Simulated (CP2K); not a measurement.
**GeH2OF (SMILES [OH][GeH][F]) at PM6**

What is the vertical ionisation energy of GeH2OF at PM6? 

The calculation is run with CP2K 2026.2.

1 further run of the same task is left out (set aside as unsound or not needed).

## 1. The structure to begin with

GeH2OF: 5 atoms, total charge 0, spin state doublet. SMILES: `[OH][GeH][F]`. Geometry: a GFN2-xTB relaxation, a rough one for these elements and not checked as a minimum. This is one conformer, not always the lowest.

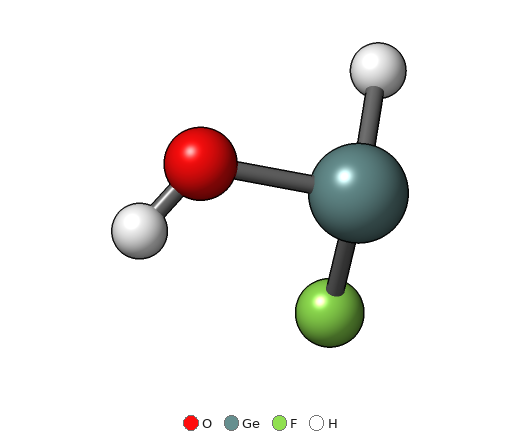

The structure, seen from a chosen angle (oxygen red, germanium teal, fluorine green, hydrogen white).

## 2. A single-point energy at PM6

molecule.pdb reads:

```
HETATM    1 O    MOL A   1       0.992  -0.634   0.128  1.00  0.00           O
HETATM    2 Ge   MOL A   1      -0.453   0.197   0.696  1.00  0.00          GE
HETATM    3 F    MOL A   1      -0.625   1.444  -0.633  1.00  0.00           F
HETATM    4 H    MOL A   1       1.670  -0.146  -0.337  1.00  0.00           H
HETATM    5 H    MOL A   1      -1.584  -0.862   0.146  1.00  0.00           H
END
```

gas.inp reads:

```
&GLOBAL
  PROJECT_NAME gas
  RUN_TYPE ENERGY
  PRINT_LEVEL MEDIUM
&END GLOBAL

&FORCE_EVAL
  METHOD QS
  &DFT
    MULTIPLICITY 2
    LSD T
    &QS
      METHOD PM6
      EPS_DEFAULT 1.0E-10
      &SE
        &COULOMB
          CUTOFF [angstrom] 50
          RC_RANGE [angstrom] 0
        &END COULOMB
        &EXCHANGE
          CUTOFF [angstrom] 50
          RC_RANGE [angstrom] 0
        &END EXCHANGE
      &END SE
    &END QS
    &POISSON
      PERIODIC NONE
      POISSON_SOLVER ANALYTIC
    &END POISSON
    &SCF
      SCF_GUESS ATOMIC
      EPS_SCF 1.0E-07
      MAX_SCF 150
      ADDED_MOS 2
      &DIAGONALIZATION
        ALGORITHM STANDARD
      &END DIAGONALIZATION
      &MIXING
        METHOD DIRECT_P_MIXING
        ALPHA 0.4
      &END MIXING
    &END SCF
    &PRINT
      &MOMENTS
        PERIODIC F
        REFERENCE COM
        MAX_MOMENT 1
      &END MOMENTS
      &MO ON
        ENERGIES T
        OCCUPATION_NUMBERS T
        NDIGITS 6
        &EACH
          QS_SCF 0
        &END EACH
        ADD_LAST NUMERIC
      &END MO
      &HIRSHFELD OFF
      &END HIRSHFELD
    &END PRINT
  &END DFT
  &SUBSYS
    &CELL
      ABC 19.3 18.3 17.3
      PERIODIC NONE
    &END CELL
    &TOPOLOGY
      COORD_FILE_NAME molecule.pdb
      COORD_FILE_FORMAT PDB
      CONN_FILE_FORMAT OFF
      &CENTER_COORDINATES
      &END CENTER_COORDINATES
    &END TOPOLOGY
  &END SUBSYS
&END FORCE_EVAL
```

Launch:

```console
$ OMP_NUM_THREADS=1 cp2k.psmp gas.inp > gas.out
```

What it wrote (excerpt; [...] marks lines left out):

```text
CP2K| version string:                                       CP2K version 2026.2
[...]
 GLOBAL| Method name                                                        CP2K
[...]
 GLOBAL| Run type                                                         ENERGY
[...]
                             - Atoms:                                          5
[...]
                             - Spherical basis functions:                     14
[...]
 Number of electrons:                                                         10
[...]
     1 P_Mix/Diag. 0.40E+00    0.0     0.42490291       -29.1124822281 -2.91E+01
[...]
    25 DIIS/Diag.  0.34E-07    0.0     0.00000005       -31.9727116207 -4.26E-14
  *** SCF run converged in    25 steps ***
  Core-core repulsion energy [eV]:                            742.50647546615039
  Core Hamiltonian energy [eV]:                             -1483.11899996078091
  Two-electron integral energy [eV]:                         -258.81840870321480
  Electronic energy [eV]:                                   -1612.52820431238820
  Total energy [eV]:                                         -870.02172884623792
  Atomic reference energy [eV]:                               866.25298712601966
  Heat of formation [kcal/mol]:                               -86.90925559097006
[...]
 SE_DIPOLE| Moment [Debye]          0.41637420       1.00912016      -2.20424154
 SE_DIPOLE| Derivative [a.u.]       0.00000000       0.00000000       0.00000000
 ENERGY| Total FORCE_EVAL ( QS ) energy [hartree]            -31.972711620714406
[...]
```

Wall time 0.88 s (1 thread of Intel Xeon 6975P-C (Granite Rapids), shared host); peak memory 0.19 GiB.

## 3. The singlet cation

molecule.pdb is that of step 2.

qs.inp reads:

```
&GLOBAL
    PROJECT_NAME qs
    RUN_TYPE ENERGY
    PRINT_LEVEL MEDIUM
&END
&FORCE_EVAL
    METHOD QS
    &DFT
        CHARGE 1
        &QS
            METHOD PM6
            EPS_DEFAULT 1.0E-10
            &SE
                &COULOMB
                    CUTOFF [angstrom] 50
                    RC_RANGE [angstrom] 0
                &END
                &EXCHANGE
                    CUTOFF [angstrom] 50
                    RC_RANGE [angstrom] 0
                &END
            &END
        &END
        &POISSON
            PERIODIC NONE
            POISSON_SOLVER ANALYTIC
        &END
        &SCF
            SCF_GUESS ATOMIC
            EPS_SCF 1.0E-07
            MAX_SCF 80
            &DIAGONALIZATION
                ALGORITHM STANDARD
            &END
            &MIXING
                METHOD DIRECT_P_MIXING
                ALPHA 0.4
            &END
        &END
        &PRINT
            &MOMENTS
                PERIODIC F
                REFERENCE COM
                MAX_MOMENT 1
            &END
            &MO ON
                ENERGIES T
                OCCUPATION_NUMBERS T
                NDIGITS 6
                &EACH
                    QS_SCF 0
                &END
                ADD_LAST NUMERIC
            &END
            &HIRSHFELD OFF
            &END
        &END
    &END
    &SUBSYS
        &CELL
            ABC 19.3 18.3 17.3
            PERIODIC NONE
        &END
        &TOPOLOGY
            COORD_FILE_NAME molecule.pdb
            COORD_FILE_FORMAT PDB
            CONN_FILE_FORMAT OFF
            &CENTER_COORDINATES
            &END
        &END
    &END
&END
```

Launch:

```console
$ OMP_NUM_THREADS=1 cp2k.psmp -i qs.inp -o qs.out
```

What it wrote (excerpt; [...] marks lines left out):

```text
CP2K| version string:                                       CP2K version 2026.2
[...]
 GLOBAL| Method name                                                        CP2K
[...]
 GLOBAL| Run type                                                         ENERGY
[...]
                             - Atoms:                                          5
[...]
                             - Spherical basis functions:                     14
[...]
 Number of electrons:                                                         18
[...]
     1 P_Mix/Diag. 0.40E+00    0.0     0.81150466       -28.5060111739 -2.85E+01
[...]
    23 DIIS/Diag.  0.10E-06    0.0     0.00000009       -31.6531886214 -3.55E-15
  *** SCF run converged in    23 steps ***
  Core-core repulsion energy [eV]:                            742.50647546615039
  Core Hamiltonian energy [eV]:                             -1450.06927743237679
  Two-electron integral energy [eV]:                         -307.52852778943554
  Electronic energy [eV]:                                   -1603.83354132709451
  Total energy [eV]:                                         -861.32706586094412
  Atomic reference energy [eV]:                               866.25298712601966
  Heat of formation [kcal/mol]:                               113.59445194951103
[...]
 SE_DIPOLE| Moment [Debye]          0.99342161       1.33797465      -4.03348996
 SE_DIPOLE| Derivative [a.u.]       0.00000000       0.00000000       0.00000000
 ENERGY| Total FORCE_EVAL ( QS ) energy [hartree]            -31.653188621401789
[...]
```

It took 0.9 s on 1 thread of Intel Xeon 6975P-C (Granite Rapids), shared host; peak memory 0.19 GiB.

## 4. Results

At PM6:

| quantity | value |
| --- | --- |
| doublet GeH2OF: total energy | -31.97271 Eh |
| doublet GeH2OF: dipole moment | 2.46 D |
| doublet GeH2OF: HOMO energy (highest over α and β) | -8.77 eV |
| doublet GeH2OF: LUMO energy (lowest over α and β) | -2.14 eV |
| doublet GeH2OF: heat of formation | -86.9 kcal/mol |
| singlet cation: total energy | -31.65319 Eh |
| singlet cation: HOMO energy | -18.02 eV |
| singlet cation: heat of formation | 113.6 kcal/mol |
| vertical ionisation energy (to the singlet cation) | 8.695 eV |

**Reading.** The vertical ionisation energy comes to 8.69 eV (839 kJ/mol). Only the singlet of the ionised species was computed; a triplet could lie lower.
